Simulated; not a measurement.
# Simulated STM of Cu(111)-(2x2)-Na surface alloy

What would an STM show on Cu(111)-(2x2)-Na surface alloy at several biases?

Calculated with an electronic-structure code; plane-wave DFT, LDA, built-in PAW, in the first sound run; inputs show where later runs differ.

**1. Starting point**

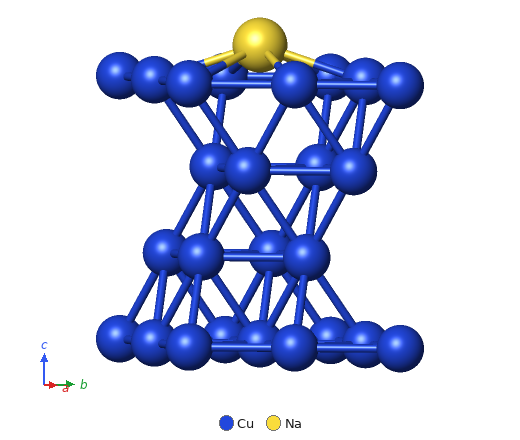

Start, viewed from the side, with the c axis up; copper blue, sodium yellow. Some periodic images of atoms are drawn too.

The cell holds 16 atoms: 15 Cu and 1 Na. Its edges and angles: a = 5.105 Å, b = 5.105 Å, c = 24.097 Å, α = 90.0°, β = 90.0°, γ = 60.0°. Vacuum lies along c.

**2. Relaxation**

The structure is relaxed first, because levels and dipoles at a surface follow the positions of the outer atoms.

input.yaml

```yaml
crystal:
  lattice:
    - [5.1053109602, 0.0, 0.0]
    - [2.5526554801, 4.4213289857, 0.0]
    - [0.0, 0.0, 24.0967034153]
  atoms:
    - { symbol: Cu, position: [0.0, 0.0, 0.3527453467] }
    - { symbol: Cu, position: [0.0, 0.5, 0.3527453467] }
    - { symbol: Cu, position: [0.5, 0.0, 0.3527453467] }
    - { symbol: Cu, position: [0.5, 0.5, 0.3527453467] }
    - { symbol: Cu, position: [0.16666667, 0.16666667, 0.4392399362] }
    - { symbol: Cu, position: [0.16666667, 0.66666667, 0.4392399362] }
    - { symbol: Cu, position: [0.66666667, 0.16666667, 0.4392399362] }
    - { symbol: Cu, position: [0.66666667, 0.66666667, 0.4392399362] }
    - { symbol: Cu, position: [0.33333333, 0.33333333, 0.5257345258] }
    - { symbol: Cu, position: [0.33333333, 0.83333333, 0.5257345258] }
    - { symbol: Cu, position: [0.83333333, 0.33333333, 0.5257345258] }
    - { symbol: Cu, position: [0.83333333, 0.83333333, 0.5257345258] }
    - { symbol: Cu, position: [0.0, 0.0, 0.6122291154] }
    - { symbol: Cu, position: [0.0, 0.5, 0.6122291154] }
    - { symbol: Cu, position: [0.5, 0.0, 0.6122291154] }
    - { symbol: Na, position: [0.5, 0.5, 0.6472546533] }
kpoints:
  mp_grid: { grid: [6, 6, 1] }
hamiltonian:
  xc: lda
scf:
  occupations: { method: fermi_dirac, width: 0.1 }
  convergence: { dr2_threshold: 1.0e-08 }
efield:
  axis: 3
  dipole_correction: true
  ramp_position: 0.97
  ramp_width: 0.06
relax:
  f_tol: 0.015
  max_steps: 90
  constraints: [{ sites: [0, 1, 2, 3, 4, 5, 6, 7] }]
output:
  write_potential: true
  write_density: true
  volumetric_format: npy
```

Launch:

```
> dft run input.yaml --threads 4 --pin off --max-ram 12288MiB --backend cpu --events-out ev --progress --plain --runs-dir out
```

Numbers of over 12 decimals in the logs are rounded to 6 here.

Log:

```text
Engine: dft, aarch64-unknown-linux-gnu
Pseudopotentials: kind: paw
Pseudopotential: Cu, paw, valence charge 19, recommended cutoff 420 eV (normal), Cu.paw
Pseudopotential: Na, paw, valence charge 9, recommended cutoff 420 eV (normal), Na.paw
Functional definition: SPW92
  exchange = slater_x
  correlation = pw_c
Crystal: 16 atoms, lattice volume = 543.917 Å³
Basis set: ecut = 420 eV, 10659 PW (Γ)
Bands: 177, of which v1, the nominal top of the filled ones, is band 147 counted from 1 (146 counted from 0)
Symmetry: 6 space group operations
Space group: P3m1 (ITA 156), of the structure as read, at distance tolerance 8.2e-5 Å
k-points: 7 of 36 (time reversal used)
Non-local potential: Cu, projectors of the file, l = 0: 3, l = 1: 2, l = 2: 3, l = 3: 1
Non-local potential: Na, projectors of the file, l = 0: 3, l = 1: 2, l = 2: 1
PAW form: soft (Blöchl's): semilocal exchange-correlation on the pseudo side does not see the compensation charge
PAW frozen core: Cu, regenerated for the run's functional, and the local potential with it (the file was generated under x = pbe(κ = 0.804, μ = 0.219515), c = pbe(β = 0.066725))
PAW frozen core: Na, regenerated for the run's functional, and the local potential with it (the file was generated under x = pbe(κ = 0.804, μ = 0.219515), c = pbe(β = 0.066725))
PAW one-centre angular grid: Cu, 590 points (default); XC on 64 Gauss nodes
PAW one-centre angular grid: Na, 110 points (default); XC on 64 Gauss nodes
Initial density: superposition of atomic densities (neutral atoms: chi_scale 0, normalization atom), corrected by the library's trained network
Initial wavefunctions: pseudopotential atomic-orbital guess
Functional: x = slater, c = lda
SCF iter   1: F=—  HF=-99797.168200 eV  |F-HF|=—  |Δ(HF+E_count)|=         —  Δρ=1.29e-2  dr2=4.27e-1  ethr=1.77e-3  p=0.131 e·Å  D=4.36e-2 V/Å  ΔV_dip=-1.05 eV  dr2_dipole=2.41e-3  V_vac-E_F(+/−)=4.03/5.08 eV  ⟨swp⟩=6.6  Hψ=4988  notcnv=0  defer=92
efield: sawtooth ramp at fractional position 0.9700 (set: `efield.ramp_position`, or a place that a band, a saddle search or an elastic batch's reference lends), width 0.0600; the density the first Hamiltonian is built on has a dipole p = 0.131 e·Å; the dipole correction subtracts the counter field D = 4.36e-2 V/Å, which shifts the + side's vacuum level by -1.05 eV against the − side's; the planar-averaged density in the ramp window peaks in size at 4.9e-5 e/Å³
preconditioner: auto → LDOS  [metal: Δε(μ)=0.218 eV  Ē_g=8.663 eV  σ=0.100 eV  W_gap=0.46  n_scr=114 (ndim 8)  ℏωp=20.9 eV  f_vac=0.603  D(μ)=5.08/eV (n_scr^D=8)  β→1.0]
SCF iter   2: F=—  HF=-99798.072816 eV  |F-HF|=—  |Δ(HF+E_count)|=   9.05e-1  Δρ=3.60e-2  dr2=3.88e0  ethr=1.45e-4  p=0.177 e·Å  D=5.88e-2 V/Å  ΔV_dip=-1.42 eV  dr2_dipole=5.37e-5  V_vac-E_F(+/−)=3.94/5.35 eV  ⟨swp⟩=3.0  Hψ=3167  notcnv=0  defer=118
SCF iter   3: F=—  HF=-99797.077558 eV  |F-HF|=—  |Δ(HF+E_count)|=   9.95e-1  Δρ=2.53e-3  dr2=2.53e-2  ethr=1.45e-4  p=0.169 e·Å  D=5.63e-2 V/Å  ΔV_dip=-1.36 eV  dr2_dipole=2.20e-3  V_vac-E_F(+/−)=3.78/5.13 eV  ⟨swp⟩=3.0  Hψ=2816  notcnv=0  defer=114
SCF iter   4: F=—  HF=-99797.071824 eV  |F-HF|=—  |Δ(HF+E_count)|=   5.73e-3  Δρ=1.06e-3  dr2=4.24e-3  ethr=8.62e-6  p=0.162 e·Å  D=5.40e-2 V/Å  ΔV_dip=-1.30 eV  dr2_dipole=1.39e-4  V_vac-E_F(+/−)=3.81/5.11 eV  ⟨swp⟩=2.3  Hψ=1781  notcnv=0  defer=114
SCF iter   5: F=—  HF=-99797.071389 eV  |F-HF|=—  |Δ(HF+E_count)|=   4.34e-4  Δρ=7.70e-4  dr2=1.94e-3  ethr=1.44e-6  p=0.166 e·Å  D=5.52e-2 V/Å  ΔV_dip=-1.33 eV  dr2_dipole=1.64e-10  V_vac-E_F(+/−)=3.80/5.13 eV  ⟨swp⟩=2.3  Hψ=1835  notcnv=0  defer=114
SCF iter   6: F=—  HF=-99797.071039 eV  |F-HF|=—  |Δ(HF+E_count)|=   3.50e-4  Δρ=1.14e-4  dr2=5.63e-5  ethr=6.58e-7  p=0.165 e·Å  D=5.50e-2 V/Å  ΔV_dip=-1.33 eV  dr2_dipole=1.18e-6  V_vac-E_F(+/−)=3.80/5.13 eV  ⟨swp⟩=2.4  Hψ=1672  notcnv=0  defer=114
SCF iter   7: F=—  HF=-99797.071003 eV  |F-HF|=—  |Δ(HF+E_count)|=   3.61e-5  Δρ=6.64e-5  dr2=1.76e-5  ethr=1.91e-8  p=0.165 e·Å  D=5.50e-2 V/Å  ΔV_dip=-1.33 eV  dr2_dipole=5.19e-11  V_vac-E_F(+/−)=3.80/5.13 eV  ⟨swp⟩=3.0  Hψ=2327  notcnv=0  defer=114
SCF iter   8: F=—  HF=-99797.071136 eV  |F-HF|=—  |Δ(HF+E_count)|=   1.33e-4  Δρ=1.47e-5  dr2=1.25e-6  ethr=5.97e-9  p=0.165 e·Å  D=5.50e-2 V/Å  ΔV_dip=-1.33 eV  dr2_dipole=1.19e-8  V_vac-E_F(+/−)=3.80/5.13 eV  ⟨swp⟩=2.0  Hψ=1729  notcnv=0  defer=114
SCF iter   9: F=—  HF=-99797.071137 eV  |F-HF|=—  |Δ(HF+E_count)|=   9.68e-7  Δρ=5.15e-6  dr2=1.12e-7  ethr=4.27e-10  p=0.165 e·Å  D=5.50e-2 V/Å  ΔV_dip=-1.33 eV  dr2_dipole=9.91e-11  V_vac-E_F(+/−)=3.80/5.13 eV  ⟨swp⟩=2.0  Hψ=1809  notcnv=0  defer=114
SCF iter  10: F=—  HF=-99797.071138 eV  |F-HF|=—  |Δ(HF+E_count)|=   3.00e-7  Δρ=3.29e-6  dr2=3.44e-8  ethr=3.80e-11  p=0.165 e·Å  D=5.50e-2 V/Å  ΔV_dip=-1.33 eV  dr2_dipole=2.94e-11  V_vac-E_F(+/−)=3.80/5.13 eV  ⟨swp⟩=2.0  Hψ=1779  notcnv=0  defer=114
SCF iter  11: F=-99797.071138 eV  HF=-99797.071138 eV  |F-HF|=1.76e-9  |Δ(HF+E_count)|=   3.29e-8  Δρ=1.50e-6  dr2=7.90e-9  ethr=3.40e-12  p=0.165 e·Å  D=5.50e-2 V/Å  ΔV_dip=-1.33 eV  dr2_dipole=1.02e-11  V_vac-E_F(+/−)=3.80/5.13 eV  ⟨swp⟩=7.6  Hψ=8358  notcnv=0
SCF 1 converged in 11 iterations: F = -99797.071138 eV  dr2 = 7.90e-9
  greatest PAW one-centre occupation: 1.000 electrons in one spin orbital (limit 2), on the Cu atom at site 14 (counted from 0), in its partial waves of l = 0
relax step   1: F+E_penalty+E_count = -99797.07113765 eV  Δ(F+E_penalty+E_count) = +0.000e0 eV  max|allowed force component| = 8.779e-1 eV/Å  Δτ_max = 0.0000 Å  (11 SCF iters, accepted)
Initial density: handed on by an earlier stage of this run
Initial wavefunctions: those handed on with the density
iter 1 solved again at ethr=1.59e-4 eV; its pass at ethr=3.10e-3 eV (dr2=4.67e-1 eV) is discarded
SCF iter   1: F=—  HF=-99797.496663 eV  |F-HF|=—  |Δ(HF+E_count)|=         —  Δρ=1.05e-2  dr2=4.20e-1  ethr=1.59e-4  p=0.165 e·Å  D=5.50e-2 V/Å  ΔV_dip=-1.33 eV  dr2_dipole=5.78e-2  V_vac-E_F(+/−)=3.80/5.12 eV  ⟨swp⟩=1.6  Hψ=4572  notcnv=0  defer=107
efield: sawtooth ramp at fractional position 0.9700 (set: `efield.ramp_position`, or a place that a band, a saddle search or an elastic batch's reference lends), width 0.0600; the density the first Hamiltonian is built on has a dipole p = 0.165 e·Å; the dipole correction subtracts the counter field D = 5.50e-2 V/Å, which shifts the + side's vacuum level by -1.33 eV against the − side's; the planar-averaged density in the ramp window peaks in size at 1.4e-5 e/Å³
[...]
preconditioner: auto → LDOS  [insulator: Δε(μ)=0.346 eV  Ē_g=8.745 eV  σ=0.100 eV  W_gap=0.57  n_scr=114 (ndim 8)  ℏωp=20.9 eV  f_vac=0.608  D(μ)=4.12/eV (n_scr^D=8)  ε∞_Penn≈6.7  β→1.0]
SCF iter   2: F=—  HF=-99797.545891 eV  |F-HF|=—  |Δ(HF+E_count)|=   6.54e-6  Δρ=3.03e-4  dr2=1.56e-3  ethr=5.48e-7  p=0.262 e·Å  D=8.70e-2 V/Å  ΔV_dip=-2.10 eV  dr2_dipole=5.60e-4  V_vac-E_F(+/−)=3.06/5.16 eV  ⟨swp⟩=2.0  Hψ=1942  notcnv=0  defer=118
SCF iter   3: F=—  HF=-99797.545886 eV  |F-HF|=—  |Δ(HF+E_count)|=   4.80e-6  Δρ=4.04e-4  dr2=5.21e-4  ethr=5.29e-7  p=0.260 e·Å  D=8.65e-2 V/Å  ΔV_dip=-2.09 eV  dr2_dipole=8.68e-6  V_vac-E_F(+/−)=3.07/5.15 eV  ⟨swp⟩=2.0  Hψ=1796  notcnv=0  defer=118
SCF iter   4: F=—  HF=-99797.545792 eV  |F-HF|=—  |Δ(HF+E_count)|=   9.42e-5  Δρ=3.77e-5  dr2=6.48e-6  ethr=1.77e-7  p=0.261 e·Å  D=8.67e-2 V/Å  ΔV_dip=-2.09 eV  dr2_dipole=6.01e-7  V_vac-E_F(+/−)=3.07/5.15 eV  ⟨swp⟩=2.0  Hψ=1800  notcnv=0  defer=118
SCF iter   5: F=—  HF=-99797.545949 eV  |F-HF|=—  |Δ(HF+E_count)|=   1.58e-4  Δρ=2.27e-5  dr2=2.15e-6  ethr=2.20e-9  p=0.261 e·Å  D=8.69e-2 V/Å  ΔV_dip=-2.09 eV  dr2_dipole=2.09e-7  V_vac-E_F(+/−)=3.06/5.15 eV  ⟨swp⟩=3.0  Hψ=2291  notcnv=0  defer=118
SCF iter   6: F=—  HF=-99797.545949 eV  |F-HF|=—  |Δ(HF+E_count)|=   2.82e-8  Δρ=1.04e-5  dr2=4.90e-7  ethr=7.31e-10  p=0.261 e·Å  D=8.69e-2 V/Å  ΔV_dip=-2.09 eV  dr2_dipole=1.08e-7  V_vac-E_F(+/−)=3.06/5.15 eV  ⟨swp⟩=2.1  Hψ=2121  notcnv=0  defer=118
SCF iter   7: F=—  HF=-99797.545949 eV  |F-HF|=—  |Δ(HF+E_count)|=   2.47e-8  Δρ=4.00e-6  dr2=6.96e-8  ethr=1.67e-10  p=0.261 e·Å  D=8.70e-2 V/Å  ΔV_dip=-2.10 eV  dr2_dipole=6.86e-9  V_vac-E_F(+/−)=3.06/5.15 eV  ⟨swp⟩=2.0  Hψ=1678  notcnv=0  defer=118
SCF iter   8: F=—  HF=-99797.545949 eV  |F-HF|=—  |Δ(HF+E_count)|=   4.19e-9  Δρ=2.29e-6  dr2=2.21e-8  ethr=2.37e-11  p=0.261 e·Å  D=8.70e-2 V/Å  ΔV_dip=-2.10 eV  dr2_dipole=1.06e-9  V_vac-E_F(+/−)=3.06/5.15 eV  ⟨swp⟩=2.6  Hψ=1709  notcnv=0  defer=118
SCF iter   9: F=-99797.545949 eV  HF=-99797.545949 eV  |F-HF|=2.69e-9  |Δ(HF+E_count)|=   1.99e-9  Δρ=5.14e-7  dr2=1.98e-9  ethr=3.40e-12  p=0.261 e·Å  D=8.70e-2 V/Å  ΔV_dip=-2.10 eV  dr2_dipole=3.02e-10  V_vac-E_F(+/−)=3.06/5.15 eV  ⟨swp⟩=9.0  Hψ=7975  notcnv=0
SCF 5 converged in 9 iterations: F = -99797.545949 eV  dr2 = 1.98e-9
  greatest PAW one-centre occupation: 1.000 electrons in one spin orbital (limit 2), on the Cu atom at site 0 (counted from 0), in its partial waves of l = 0
relax step   5: F+E_penalty+E_count = -99797.54594946 eV  Δ(F+E_penalty+E_count) = -1.126e-3 eV  max|allowed force component| = 1.004e-2 eV/Å  Δτ_max = 0.0351 Å  (9 SCF iters, accepted)
NSCF: frozen V_eff on 7 k-points
the band table was solved once a step of the walk had ended and its energy, with any forces and stress, was formed, with the checks that follow a solve (5469 applications of the Hamiltonian). They found nothing against the state; the energy, forces and stress were not computed again (output.eigenvalues in the input reference)
WARN: The output density's exchange-correlation potential varies sharply where the density is thin. Do not read a vacuum level from v_tot or v_xc, or from such a field of the output density. On a cell that repeats whose density bears no net charge and no dipole along the vacuum's axis use v_es (v_loc + v_h of the components); under efield.dipole_correction with no amplitude use v_es + v_field, which holds any externa [...]
SCF converged after 9 iterations
Free energy (F): -99797.545949 eV
Harris-Foulkes:  -99797.545949 eV  (|F-HF|=2.69e-9)
Internal energy: -99797.404616 eV  (E = F + TS)
E sigma→0 (E₀):  -99797.475283 eV
Entropy (-TS):   -0.141334 eV (-8.833 meV/atom)
Fermi energy:    2.876478 eV
Dipole field:    D = 0.086967 V/Å  (p = 0.261413 e·Å, saw-weighted, corrected)
Work function:   Φ+ = 3.0585 eV   Φ− = 5.1542 eV
Levels:          The Fermi level and band energies are counted from a zero that moves with the ramp; work functions are not
--- Per-component energies (eV) ---
  E_band       = -9484.391325
  E_kinetic    = 4629.855289
  E_local      = -694352.577520  (includes V_loc(G=0)·N_el)
  E_nonlocal   = 6040.354411
  E_hartree    = 341399.722236
  E_xc         = -1368.850021
  E_vxc        = -1775.404403  (∫ρ·V_xc dr)
  E_paw        = -24154.121896  (= ΣΔE_a)
  E_vpaw       = -6840.992795  (= ΣTr[D̂ρ^β])
  E_aug_tail   = 0.003021  (compensation charges beyond the density's cutoff)
  E_efield     = 0.011367  (sawtooth field / dipole correction)
  E_vefield    = 14.919740  (∫n·V_field dr)
  E_ewald      = 268001.312706
  E_core_change = 6.885791  (= ΣΔE_core)
  E_smearing   = -0.141334  (= −TS)
  E_closure    = 0.000000  (closes the sum)
  Σ components = -99797.545949   (vs F -99797.545949, Δ=0.00e0)
--- Forces (eV/Å), atoms counted from 1 ---
  atom   1  Cu     0.00606118     0.00349942     0.50726516
  atom   2  Cu     0.00000000    -0.00699885     0.50726516
  atom   3  Cu    -0.00606118     0.00349942     0.50726516
  atom   4  Cu     0.00000000    -0.00000000     0.47979665
  atom   5  Cu    -0.00000000    -0.00000000    -0.44302600
  atom   6  Cu     0.00958965    -0.00553659    -0.51842009
  atom   7  Cu    -0.00000000     0.01107318    -0.51842009
  atom   8  Cu    -0.00958965    -0.00553659    -0.51842009
  atom   9  Cu    -0.00869230    -0.00501850    -0.00290104
  atom  10  Cu     0.00000000     0.01003700    -0.00290104
  atom  11  Cu     0.00869230    -0.00501850    -0.00290104
  atom  12  Cu    -0.00000000    -0.00000000     0.00150894
  atom  13  Cu    -0.00213375    -0.00123192     0.00294101
  atom  14  Cu     0.00000000     0.00246384     0.00294101
  atom  15  Cu     0.00213375    -0.00123192     0.00294101
  atom  16  Na    -0.00000000    -0.00000000    -0.00414177
  max |Σ_I F_I| component: 7.93e-4 eV/Å
--- Band table (eV; the first three rows and the last of 7) ---
  k-point 0: bands = [... 143 lower, 2.5074, 2.7094, 2.7094, 2.7130, 3.6490, 3.7689, 3.7689, 4.2433, ... 26 higher]
  k-point 1: bands = [... 143 lower, 1.9984, 2.3099, 2.6817, 2.7336, 3.1724, 3.4200, 3.5614, 3.9446, ... 26 higher]
  k-point 2: bands = [... 143 lower, 1.4397, 2.4758, 2.7238, 2.7502, 2.8268, 3.4253, 3.5341, 4.2348, ... 26 higher]
  k-point 6: bands = [... 143 lower, 1.2928, 1.3568, 2.1881, 2.2622, 2.4862, 4.1531, 4.1535, 4.6747, ... 26 higher]
--- Relaxed structure (5 steps of the walk, 5 accepted, 0 SCFs on fresh bases) ---
  F+E_penalty+E_count = -99797.54594946 eV   max|allowed force component| = 1.004e-2 eV/Å
  atoms:
    - { symbol: Cu, position: [0.0, 0.0, 0.3527453467] }
    - { symbol: Cu, position: [-2.7755575615628914e-17, 0.5, 0.3527453467] }
    - { symbol: Cu, position: [0.500000, 0.0, 0.3527453467] }
    - { symbol: Cu, position: [0.5, 0.5, 0.3527453467] }
    - { symbol: Cu, position: [0.166667, 0.166667, 0.4392399362] }
    - { symbol: Cu, position: [0.166667, 0.666667, 0.4392399362] }
    - { symbol: Cu, position: [0.666667, 0.166667, 0.4392399362] }
    - { symbol: Cu, position: [0.666667, 0.666667, 0.4392399362] }
    - { symbol: Cu, position: [0.336275, 0.336275, 0.521102] }
    - { symbol: Cu, position: [0.336275, 0.827450, 0.521102] }
    - { symbol: Cu, position: [0.827450, 0.336275, 0.521102] }
    - { symbol: Cu, position: [0.833333, 0.833333, 0.520417] }
    - { symbol: Cu, position: [-5.0469750182979885e-5, -5.046975018297363e-5, 0.600209] }
    - { symbol: Cu, position: [-5.0469750183052e-5, 0.500101, 0.600209] }
    - { symbol: Cu, position: [0.500101, -5.046975018297363e-5, 0.600209] }
    - { symbol: Na, position: [0.5, 0.5, 0.655319] }
```

Elapsed: 92 s, on 4 threads of Arm Neoverse V2, shared host; peak memory 2.2 GiB; 6.1 min of CPU time.

The steps of the relaxation:

| step | energy less that of the first step (eV) | largest force component (eV/Å) |
| --- | --- | --- |
| 1 | 0.0000 | 0.8779 |
| 2 | -0.3077 | 0.5748 |
| 3 | -0.4630 | 0.1743 |
| 4 | -0.4737 | 0.0552 |
| 5 | -0.4748 | 0.0100 |

The run keeps the 6 symmetry operations that it works with, so distortions that break them were not tested.

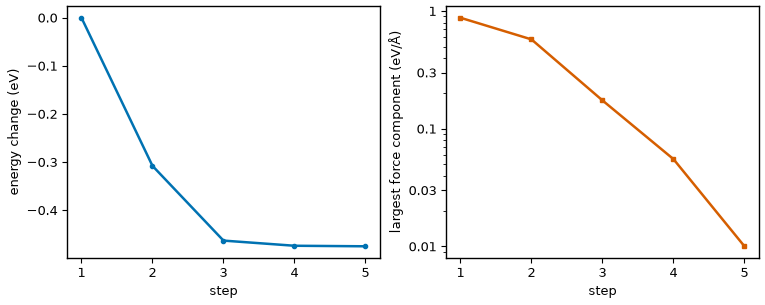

Energy and largest force along the relaxation.

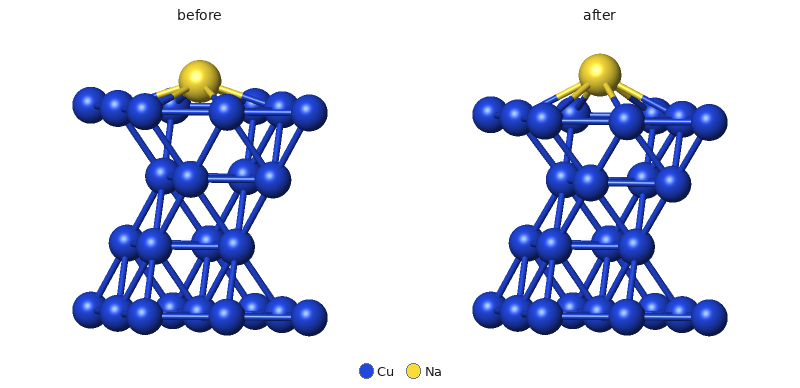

Before and after, at one scale.

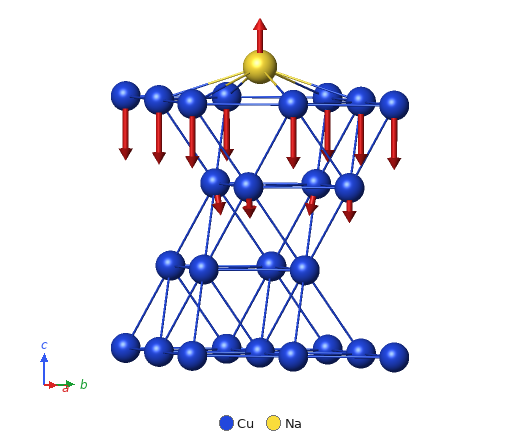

Displacements in the relaxation, exaggerated; the longest in the cell stands for 0.29 Å. Some periodic images of atoms are drawn too.

The atoms that moved most (Å):

| atom | dx | dy | dz | length |
| --- | --- | --- | --- | --- |
| Cu15 | 0.000 | 0.000 | -0.290 | 0.290 |
| Cu13 | 0.000 | 0.000 | -0.290 | 0.290 |
| Cu14 | 0.000 | 0.000 | -0.290 | 0.290 |
| Na16 | 0.000 | 0.000 | 0.194 | 0.194 |
| Cu12 | 0.000 | 0.000 | -0.128 | 0.128 |
| Cu9 | 0.023 | 0.013 | -0.112 | 0.115 |
| Cu11 | -0.023 | 0.013 | -0.112 | 0.115 |
| Cu10 | 0.000 | -0.026 | -0.112 | 0.115 |

Numbers from this step:

```
energy at zero smearing        : -99797.4753 eV
work function, upper face      : 3.059 eV
work function, lower face      : 5.154 eV
dipole along the normal        : 0.2614 e·Å
step between the vacuum levels : -2.096 eV
```

The relaxation took 5 steps and lowered the energy by 0.47 eV; the largest force on the free atoms ends at 0.010 eV/Å.

The work function of the upper face is 3.06 eV.

(Part 1 of 3 ends here.)

[Logs are printed without paths, hosts, clocks, repeated set-up lines and the standing remarks that a program may print on its own settings, such as how far it seeks lower states.]

[Hosts, paths, dates, database ids (printed as entryN), source tags and the programs' standing remarks are cut or masked in the printed files.]
